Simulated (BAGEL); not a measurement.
# C3H3NO (SMILES O=C1CC=N1): RI-MP2/def2-SVP (density fitting with qzvpp-jkfit)

Aim: the energy change on altering one bond length of C3H3NO at RI-MP2/def2-SVP (density fitting with qzvpp-jkfit), from 2 runs. 

The results are computed with BAGEL 1.2.2.

2 further runs of the same task are left out: 1 that didn't finish, 1 set aside as unsound or not needed.

**1. The system as given**

C3H3NO has 8 atoms, charge 0, and is taken as a singlet. As SMILES, `O=C1CC=N1`. Geometry: relaxed at GFN2-xTB.

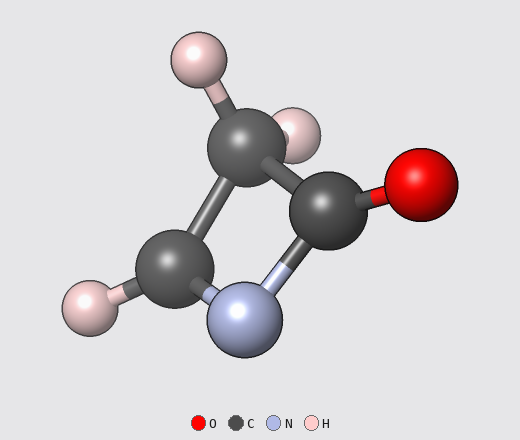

Viewed from a chosen angle; oxygen red, carbon dark grey, nitrogen light blue, hydrogen pink.

**2. A single-point energy at RI-MP2/def2-SVP (density fitting with qzvpp-jkfit)**

Contents of mp2.json:

```json
{ "bagel": [

{
  "title": "molecule",
  "basis": "svp",
  "df_basis": "qzvpp-jkfit",
  "angstrom": true,
  "geometry": [
    { "atom": "O", "xyz": [   -1.310690,    1.755900,   -0.452100 ] },
    { "atom": "C", "xyz": [   -0.749400,    0.726560,   -0.295620 ] },
    { "atom": "C", "xyz": [    0.574920,    0.258930,    0.350810 ] },
    { "atom": "C", "xyz": [    0.031030,   -1.048240,   -0.142430 ] },
    { "atom": "N", "xyz": [   -1.068160,   -0.633920,   -0.668540 ] },
    { "atom": "H", "xyz": [    1.489090,    0.620860,   -0.117300 ] },
    { "atom": "H", "xyz": [    0.642230,    0.382030,    1.430850 ] },
    { "atom": "H", "xyz": [    0.390980,   -2.062120,   -0.105670 ] }
  ]
},
{ "title": "hf" },
{ "title": "mp2", "ncore": 5 }

]}
```

On the command line:

```sh
$ BAGEL_NUM_THREADS=1 BAGEL mp2.json > mp2.out
```

Standard output:

```text
* using 1 threads per process

  ===============================================================
  ===============================================================

  *** Geometry ***

  { "atom" : "O", "xyz" : [     -2.476845,      3.318170,     -0.854345 ] },
  { "atom" : "C", "xyz" : [     -1.416161,      1.372999,     -0.558641 ] },
  { "atom" : "C", "xyz" : [      1.086441,      0.489307,      0.662935 ] },
  { "atom" : "C", "xyz" : [      0.058638,     -1.980887,     -0.269154 ] },
  { "atom" : "N", "xyz" : [     -2.018530,     -1.197935,     -1.263358 ] },
  { "atom" : "H", "xyz" : [      2.813972,      1.173255,     -0.221665 ] },
  { "atom" : "H", "xyz" : [      1.213639,      0.721932,      2.703915 ] },
  { "atom" : "H", "xyz" : [      0.738845,     -3.896842,     -0.199687 ] },

  Number of auxiliary basis functions:      433

  Since a DF basis is specified, we compute 2- and 3-index integrals:
    o Being stored without compression. Storage requirement is 0.025 GB

  Number of basis functions:       85
  Number of electrons      :       36

    * METHOD: MOLECULE                             0.20

  *** RHF ***

  === Nuclear Repulsion ===
   155.4231839265

      * DIIS with orbital gradients will be used.

  === RHF iteration (svp) ===
      0       -244.20127885          0.01785476           0.06
      1       -244.33474168          0.01278975           0.06
      2       -244.41199370          0.00222703           0.05
      3       -244.41530662          0.00086265           0.05
      4       -244.41586773          0.00027115           0.05
      5       -244.41596526          0.00015382           0.05
      6       -244.41599354          0.00007670           0.05
      7       -244.41600406          0.00001900           0.05
      8       -244.41600433          0.00001043           0.05
      9       -244.41600440          0.00000263           0.05
     10       -244.41600440          0.00000113           0.05
     11       -244.41600440          0.00000047           0.05
     12       -244.41600440          0.00000026           0.05
     13       -244.41600440          0.00000010           0.05
     14       -244.41600440          0.00000004           0.05
     15       -244.41600440          0.00000002           0.05
     16       -244.41600440          0.00000001           0.05
    * SCF iteration converged.

    * Permanent dipole moment:
           (   -1.551268,     0.901784,    -0.706195) a.u.

    * METHOD: HF                                   1.05

  *** RHF ***

  === Nuclear Repulsion ===
   155.4231839265

      * DIIS with orbital gradients will be used.

  === RHF iteration (svp) ===
      0       -244.41600440          0.00000000           0.05
    * SCF iteration converged.

    * Permanent dipole moment:
           (   -1.551268,     0.901784,    -0.706195) a.u.

  === DF-MP2 calculation ===

    * freezing 5 orbitals
    * 3-index integral transformation done
    * assembly done

      MP2 correlation energy:   -0.7209344167      0.05

      MP2 total energy:       -245.1369388195

    * METHOD: MP2                                  0.17

  ===============================================================
```

Run time: 1.6 s. Hardware: 1 thread of Arm Neoverse V1, shared host; peak memory 0.1 GiB.

**3. The distorted shape at the same level**

Contents of input.json:

```json
{ "bagel": [

{
  "title": "molecule",
  "basis": "svp",
  "df_basis": "qzvpp-jkfit",
  "angstrom": true,
  "geometry": [
    { "atom": "O", "xyz": [      -1.391465,       1.608175,      -1.748195 ] },
    { "atom": "C", "xyz": [      -0.830175,       0.578835,      -1.591715 ] },
    { "atom": "C", "xyz": [       0.494145,       0.111205,      -0.945285 ] },
    { "atom": "C", "xyz": [      -0.049745,      -1.195965,      -1.438525 ] },
    { "atom": "N", "xyz": [      -1.148935,      -0.781645,      -1.964635 ] },
    { "atom": "H", "xyz": [       1.408315,       0.473135,      -1.413395 ] },
    { "atom": "H", "xyz": [       0.642230,       0.382030,       1.430850 ] },
    { "atom": "H", "xyz": [       0.310205,      -2.209845,      -1.401765 ] }
  ]
},

{
  "title": "hf"
},

{
  "title": "mp2",
  "ncore": 5
}

]}
```

On the command line:

```sh
$ BAGEL_NUM_THREADS=1 BAGEL input.json > input.out
```

Standard output:

```text
* using 1 threads per process

  ===============================================================
  ===============================================================

  *** Geometry ***

  { "atom" : "O", "xyz" : [     -2.629488,      3.039010,     -3.303610 ] },
  { "atom" : "C", "xyz" : [     -1.568803,      1.093840,     -3.007905 ] },
  { "atom" : "C", "xyz" : [      0.933799,      0.210147,     -1.786330 ] },
  { "atom" : "C", "xyz" : [     -0.094004,     -2.260046,     -2.718418 ] },
  { "atom" : "N", "xyz" : [     -2.171172,     -1.477095,     -3.712622 ] },
  { "atom" : "H", "xyz" : [      2.661330,      0.894096,     -2.670929 ] },
  { "atom" : "H", "xyz" : [      1.213639,      0.721932,      2.703915 ] },
  { "atom" : "H", "xyz" : [      0.586202,     -4.176002,     -2.648952 ] },

  Number of auxiliary basis functions:      433

  Since a DF basis is specified, we compute 2- and 3-index integrals:
    o Being stored without compression. Storage requirement is 0.025 GB

  Number of basis functions:       85
  Number of electrons      :       36

    * METHOD: MOLECULE                             0.20

  *** RHF ***

  === Nuclear Repulsion ===
   152.0288544294

      * DIIS with orbital gradients will be used.

  === RHF iteration (svp) ===
      0       -243.93400886          0.01833514           0.05
      1       -244.09777072          0.01371654           0.06
      2       -244.20223233          0.00217393           0.06
      3       -244.20735237          0.00114243           0.05
      4       -244.20833519          0.00036080           0.05
      5       -244.20861130          0.00014325           0.05
      6       -244.20865141          0.00007362           0.05
      7       -244.20865859          0.00002859           0.05
      8       -244.20865971          0.00001273           0.05
      9       -244.20865992          0.00000477           0.05
     10       -244.20865996          0.00000241           0.05
     11       -244.20865997          0.00000135           0.05
     12       -244.20865997          0.00000060           0.05
     13       -244.20865997          0.00000032           0.05
     14       -244.20865997          0.00000015           0.05
     15       -244.20865997          0.00000007           0.05
     16       -244.20865997          0.00000003           0.06
     17       -244.20865997          0.00000002           0.05
     18       -244.20865997          0.00000001           0.05
     19       -244.20865997          0.00000001           0.05
    * SCF iteration converged.

    * Permanent dipole moment:
           (   -1.337331,     1.035916,    -0.073193) a.u.

    * METHOD: HF                                   1.21

  *** RHF ***

  === Nuclear Repulsion ===
   152.0288544294

      * DIIS with orbital gradients will be used.

  === RHF iteration (svp) ===
      0       -244.20865997          0.00000000           0.05
    * SCF iteration converged.

    * Permanent dipole moment:
           (   -1.337331,     1.035916,    -0.073193) a.u.

  === DF-MP2 calculation ===

    * freezing 5 orbitals
    * 3-index integral transformation done
    * assembly done

      MP2 correlation energy:   -0.7510999007      0.05

      MP2 total energy:       -244.9597598745

    * METHOD: MP2                                  0.17

  ===============================================================
```

Wall time 1.7 s (1 thread of Arm Neoverse V1, shared host); peak memory 0.11 GiB.

**4. Results**

Level: RI-MP2/def2-SVP (density fitting with qzvpp-jkfit), 5 core orbitals frozen.

| quantity | value |
| --- | --- |
| first shape: total energy | -245.13694 Eh |
| first shape: correlation energy (5 core orbitals frozen) | -720.9 mEh |
| distorted shape: total energy | -244.95976 Eh |
| distorted shape: correlation energy (5 core orbitals frozen) | -751.1 mEh |
| energy change with the C3–H7 bond stretched from 1.089 to 2.396 Å | 4.821 eV |

In words: One bond (distorted shape) is far stretched, which a spin-restricted single reference describes badly; perturbation theory on it can break down and give far too much correlation. With the C3–H7 bond stretched from 1.089 to 2.396 Å the energy rises by 4.82 eV (465 kJ/mol). The first shape isn't relaxed at this level, so the change isn't measured from a minimum. A restricted reference can't describe the breaking bond well at this length.
